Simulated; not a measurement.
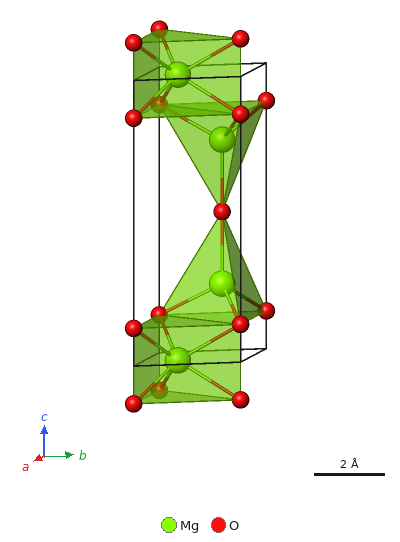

Fig. 1: The structure as given in the input (polyhedral view of the cell of the calculation, seen slightly off an axis; polyhedra are completed across the faces of the cell).

**MgO: single-point calculation**

MgO (P-6m2, 6 atoms in the cell), computed with DFT PBE, scalar-relativistic, plane waves, PAW, no spin polarisation.

The structure was made by a generator, so it may or may not be a known phase. Figures and captions count atoms from 1; the log counts them from 0 in places.

## Input
```yaml
crystal:
  lattice:
    - [3.20745372, 0.0, 0.0]
    - [-1.60372686, 2.7777364, 0.0]
    - [0.0, 0.0, 8.27410899]
  atoms:
    - { symbol: Mg, position: [0.66666667, 0.33333333, 0.0] }
    - { symbol: Mg, position: [0.33333333, 0.66666667, 0.24794869] }
    - { symbol: Mg, position: [0.33333333, 0.66666667, 0.75205131] }
    - { symbol: O, position: [0.0, 0.0, 0.86797873] }
    - { symbol: O, position: [0.0, 0.0, 0.13202127] }
    - { symbol: O, position: [0.33333333, 0.66666667, 0.5] }
basis:
  ecutwfc: 420
kpoints:
  mp_grid: { grid: [6, 6, 2] }
hamiltonian:
  xc: pbe
scf:
  occupations: { method: gaussian, width: 0.1 }
  lower_state_search: "off"
output:
  forces: true
  stress: true
  eigenvalues: true
```

Run on 1 thread of Arm Neoverse V2, 24 GiB of memory available, shared host.

Launch command:
```bash
dft run input.yaml --threads 1 --pin off --max-ram 2560MiB --backend cpu --events-out ev --progress --plain --runs-dir out
```

## The program's output
```
Engine: dft, aarch64-unknown-linux-gnu
Pseudopotentials: kind: paw
Pseudopotential: Mg, paw, valence charge 10, recommended cutoff 420 eV (normal), Mg.paw
Pseudopotential: O, paw, valence charge 6, recommended cutoff 420 eV (normal), O.paw
Functional definition: PBE
  parameter kappa = 0.804
  parameter beta = 0.06672455060314922
  exchange = pbe_x(kappa = kappa, mu = beta*pi^2/3)
  correlation = pbe_c(beta = beta)
Crystal: 6 atoms, lattice volume = 73.718 Å³
Basis set: ecut = 420 eV, 1467 PW (Γ), exchange–correlation on 48×48×120 points (8 copies of the dense FFT grid, shifted against one another)
Bands: 30, of which v1, the nominal top of the filled ones, is band 24 counted from 1 (23 counted from 0)
Symmetry: 12 space group operations
Space group: P-6m2 (ITA 187), of the structure as read, at distance tolerance 4.2e-5 Å
k-points: 14 of 72 (time reversal used)
Non-local potential: Mg, projectors of the file, l = 0: 3, l = 1: 2, l = 2: 1
Non-local potential: O, projectors of the file, l = 0: 2, l = 1: 2, l = 2: 1
PAW form: soft (Blöchl's): semilocal exchange-correlation on the pseudo side does not see the compensation charge
PAW one-centre angular grid: Mg, 110 points (default); XC on 64 Gauss nodes
PAW one-centre angular grid: O, 110 points (default); XC on 64 Gauss nodes
Initial density: superposition of atomic densities (neutral atoms: chi_scale 0, normalization atom), corrected by the library's trained network
Initial wavefunctions: pseudopotential atomic-orbital guess
Functional: x = pbe(κ = 0.804, μ = 0.2195149727645171), c = pbe(β = 0.06672455060314922)
SCF iter   1: F=—  HF=-7475.890160 eV  |F-HF|=—  |Δ(HF+E_count)|=         —  Δρ=6.74e-3  dr2=4.27e-2  ethr=1.77e-3  ⟨swp⟩=7.2  Hψ=2000  notcnv=0
preconditioner: auto → LDOS  [insulator: Δε(μ)=0.191 eV  Ē_g=11.611 eV  σ=0.100 eV  W_gap=0.77  n_scr=24 (ndim 8)  ℏωp=20.3 eV  f_vac=0.031  D(μ)=1.71/eV (n_scr^D=4)  ε∞_Penn≈4.1  β→1.0]
SCF iter   2: F=—  HF=-7475.972987 eV  |F-HF|=—  |Δ(HF+E_count)|=   8.28e-2  Δρ=2.46e-2  dr2=1.43e0  ethr=8.90e-5  ⟨swp⟩=2.2  Hψ=741  notcnv=0  defer=18
SCF iter   3: F=—  HF=-7475.886708 eV  |F-HF|=—  |Δ(HF+E_count)|=   8.63e-2  Δρ=3.28e-3  dr2=1.93e-2  ethr=8.90e-5  ⟨swp⟩=2.1  Hψ=688  notcnv=0  defer=3
SCF iter   4: F=—  HF=-7475.885158 eV  |F-HF|=—  |Δ(HF+E_count)|=   1.55e-3  Δρ=2.13e-3  dr2=1.03e-2  ethr=4.02e-5  ⟨swp⟩=1.0  Hψ=503  notcnv=0  defer=1
SCF iter   5: F=—  HF=-7475.883907 eV  |F-HF|=—  |Δ(HF+E_count)|=   1.25e-3  Δρ=1.65e-3  dr2=5.33e-3  ethr=2.14e-5  ⟨swp⟩=1.0  Hψ=402  notcnv=0  defer=2
SCF iter   6: F=—  HF=-7475.883129 eV  |F-HF|=—  |Δ(HF+E_count)|=   7.79e-4  Δρ=8.55e-4  dr2=1.51e-3  ethr=1.11e-5  ⟨swp⟩=1.1  Hψ=403  notcnv=0  defer=2
SCF iter   7: F=—  HF=-7475.883164 eV  |F-HF|=—  |Δ(HF+E_count)|=   3.52e-5  Δρ=1.16e-3  dr2=2.74e-3  ethr=3.16e-6  ⟨swp⟩=2.0  Hψ=517  notcnv=0  defer=2
SCF iter   8: F=—  HF=-7475.882882 eV  |F-HF|=—  |Δ(HF+E_count)|=   2.82e-4  Δρ=1.19e-4  dr2=2.55e-5  ethr=3.16e-6  ⟨swp⟩=1.1  Hψ=441  notcnv=0  defer=5
SCF iter   9: F=—  HF=-7475.882595 eV  |F-HF|=—  |Δ(HF+E_count)|=   2.87e-4  Δρ=9.15e-5  dr2=1.65e-5  ethr=5.32e-8  ⟨swp⟩=2.0  Hψ=556  notcnv=0  defer=10
SCF iter  10: F=—  HF=-7475.882593 eV  |F-HF|=—  |Δ(HF+E_count)|=   2.12e-6  Δρ=2.14e-5  dr2=8.43e-7  ethr=3.45e-8  ⟨swp⟩=1.6  Hψ=419  notcnv=0  defer=10
SCF iter  11: F=-7475.882593 eV  HF=-7475.882593 eV  |F-HF|=2.82e-8  |Δ(HF+E_count)|=   9.90e-8  Δρ=5.10e-6  dr2=3.33e-8  ethr=2.08e-10  ⟨swp⟩=8.3  Hψ=1846  notcnv=0
SCF 1 converged in 11 iterations: F = -7475.882593 eV  dr2 = 3.33e-8
  greatest PAW one-centre occupation: 1.000 electrons in one spin orbital (limit 2), on the Mg atom at site 0 (counted from 0), in its partial waves of l = 0
```

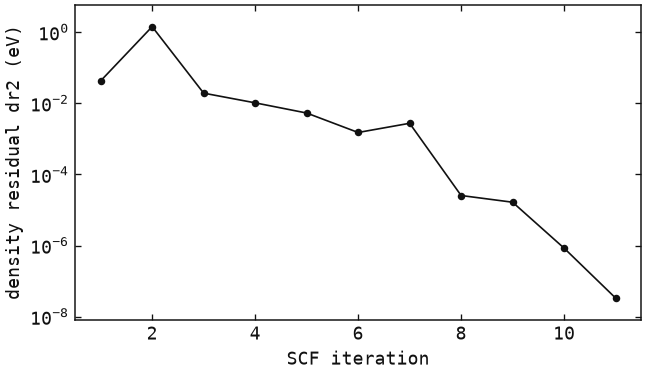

Fig. 2: Convergence of the self-consistent field: density residual dr2 against the SCF iteration. The residual comes down, with one marked jump up, by a factor of about 30, at step 2.

```
SCF converged after 11 iterations
Free energy (F): -7475.882593 eV
Harris-Foulkes:  -7475.882593 eV  (|F-HF|=2.82e-8)
Internal energy: -7475.872918 eV  (E = F + TS)
E sigma→0 (E₀):  -7475.877755 eV
Entropy (-TS):   -0.009675 eV (-1.613 meV/atom)
Fermi energy:    7.998441 eV
--- Per-component energies (eV) ---
  E_band       = -1060.927897
  E_kinetic    = 757.900092
  E_local      = -6458.169672  (includes V_loc(G=0)·N_el)
  E_nonlocal   = 429.853421
  E_hartree    = 2398.169455
  E_xc         = -311.786495
  E_vxc        = -399.215462  (∫ρ·V_xc dr)
  E_paw        = -1349.402502  (= ΣΔE_a)
  E_vpaw       = -187.639681  (= ΣTr[D̂ρ^β])
  E_aug_tail   = 0.007258  (compensation charges beyond the density's cutoff)
  E_ewald      = -2942.444476
  E_smearing   = -0.009675  (= −TS)
  E_closure    = 0.000000  (closes the sum)
  Σ components = -7475.882593   (vs F -7475.882593, Δ=0.00e0)
--- Forces (eV/Å), atoms counted from 1 ---
  atom   1  Mg    -0.00000000     0.00000000    -0.00000000
  atom   2  Mg     0.00000000     0.00000000     4.56866793
  atom   3  Mg     0.00000000    -0.00000000    -4.56866793
  atom   4  O      0.00000000    -0.00000000    -3.05347508
  atom   5  O      0.00000000     0.00000000     3.05347508
  atom   6  O      0.00000000     0.00000000    -0.00000000
  max |Σ_I F_I| component: 4.97e-17 eV/Å
--- Stress (GPa, compression-positive) ---
        2.308994       0.000000      -0.000000
       -0.000000       2.308994      -0.000000
       -0.000000      -0.000000       8.194370
  P = ⅓ Tr σ = 4.2708 GPa (42.708 kbar)
--- Band table (eV; the first three rows and the last of 14) ---
  k-point 0: bands = ["-69.4416", "-68.3754", "-68.3753", "-36.2464", "-36.1709", "-36.1709", "-35.1491", "-35.1491", "-35.1491", "-35.1491", "-35.0725", "-35.0691", "-13.6689", "-12.3984", "-7.9010", "-0.0528", "1.9394", "1.9394", "2.7497", "2.7497", "2.8954", "5.3902", "6.1047", "8.1534", "8.1534", "9.2362", "10.5304", "14.0713", "15.9622", "15.9622"]
  k-point 1: bands = ["-69.4416", "-68.3754", "-68.3753", "-36.2464", "-36.1709", "-36.1709", "-35.1492", "-35.1492", "-35.1490", "-35.1490", "-35.0718", "-35.0697", "-13.6679", "-12.4005", "-7.8970", "-0.1254", "1.9396", "1.9396", "2.7497", "2.7497", "3.3526", "4.5106", "6.8367", "8.1535", "8.1535", "8.4681", "12.1642", "12.3961", "15.9603", "15.9603"]
  k-point 2: bands = ["-69.4411", "-68.3749", "-68.3748", "-36.2448", "-36.1790", "-36.1728", "-35.1564", "-35.1562", "-35.1508", "-35.1507", "-35.0709", "-35.0684", "-13.5220", "-12.2939", "-7.8151", "0.1167", "0.8548", "1.7956", "1.8863", "2.6125", "3.2782", "5.4700", "7.0766", "7.8288", "8.0555", "9.9313", "10.7479", "13.8585", "14.2269", "16.5151"]
  k-point 13: bands = ["-69.4392", "-68.3731", "-68.3731", "-36.2392", "-36.1953", "-36.1908", "-35.1714", "-35.1707", "-35.1672", "-35.1659", "-35.0665", "-35.0652", "-12.9656", "-11.9033", "-7.4980", "-0.3779", "-0.3194", "0.9080", "0.9179", "1.0313", "4.1171", "5.7779", "6.6244", "6.8030", "10.6323", "11.1554", "11.9293", "14.1980", "14.5077", "14.7980"]
```

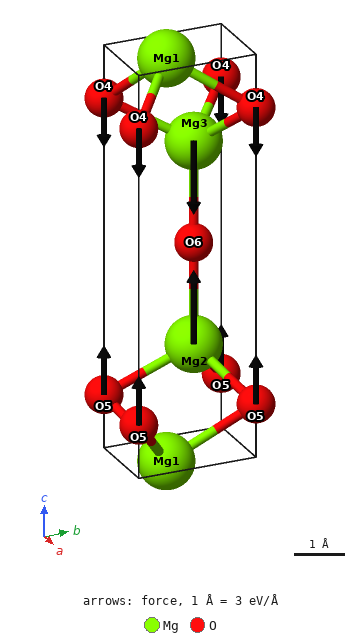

Fig. 3: Forces on the atoms as black arrows (ball-and-stick view of the cell of the calculation, seen slightly off an axis; atoms are numbered from 1 in the order of the input). The largest act on Mg2, Mg3 (4.57 eV/Å); O4, O5 (3.05 eV/Å). The geometry is not a stationary point of this energy.

## Key numbers

| quantity | value |
| --- | --- |
| outcome | converged |
| space group (tolerance 0.01 Å) | P-6m2 (187) |
| electrons treated | 48 |
| free energy | −7475.8826 eV |
| Fermi energy | 7.998 eV |
| gap on the k-point mesh | none (metallic) |
| pressure | 4.27 GPa |
| largest force (length of the vector) | 4.569 eV/Å |
| wall time | 2.4 s |
| peak memory | 0.28 GiB |
